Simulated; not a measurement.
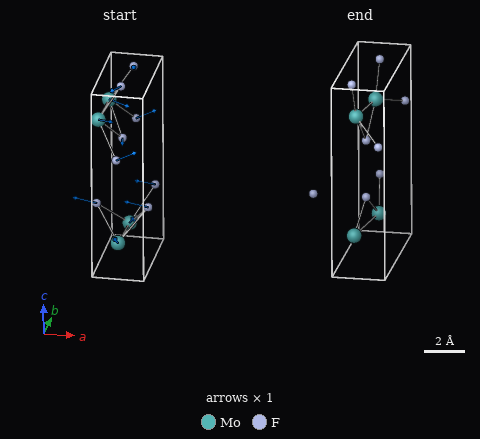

The structure of solid Mo2F3 (a generated structure, set up in P1) (coarse preliminary run) before (left) and after (right) a relaxation, at one scale. The blue arrows give the displacements (the part carried along by the change of the cell is left out), at their true length.

The picture is a ball-and-stick view of the cell of the calculation, seen from a free direction.

These are results of DFT PBE, scalar-relativistic, plane waves, PAW, not measurements. (plane-wave cutoff 420 eV; k-point mesh 8 × 4 × 2; occupations gaussian; smearing width 0.2 eV; no spin polarisation; cell and atoms relaxed; force threshold 0.025 eV/Å; at most 60 steps)

Q: What changed between the two?

A: The run was cut off at its time limit before the relaxation converged, so the last structure is only a point on the way. The largest move relative to the cell is that of an F atom, 1.50 Å roughly along [−3 1 0]. Largest moves by element: F 1.50 Å, Mo 1.33 Å. Cell: a 2.634 → 2.671 Å (+1.4 %), b 5.121 → 5.531 Å (+8.0 %), c 10.020 → 10.294 Å (+2.7 %), α 89.1° → 87.4°, β 90.3° → 90.5°, γ 89.9° → 84.1°. Volume +11.8 %. Some distances before and after: F–Mo 2.365 → 3.641 Å, F–Mo 2.470 → 3.733 Å, F–Mo 2.581 → 3.672 Å, F–Mo 2.410 → 3.500 Å. Bond angles that change, for instance: Mo–F–Mo 99.0° → 138.2°, Mo–F–Mo 100.4° → 139.5°, Mo–F–Mo 63.1° → 94.5°. The space group stays P1 (No. 1). Over 24 accepted moves (27 points after the start) the energy falls by 495 meV per atom. Largest force component: 1.1 eV/Å at the start, 0.13 eV/Å at the end. Pressure: 0.50 GPa at the start and 0.48 GPa at the end. The line search rejected the trial steps at points 5, 23 of the run, counted from 0. At 1 point the geometry stayed and the basis and grid were re-selected for the new cell (energy shift of 13.2 meV per atom at most each time). Cost: 8.7 min on 1 thread of Intel(R) Xeon(R) Platinum 8488C (Sapphire Rapids) (shared host), peak memory 0.63 GiB.
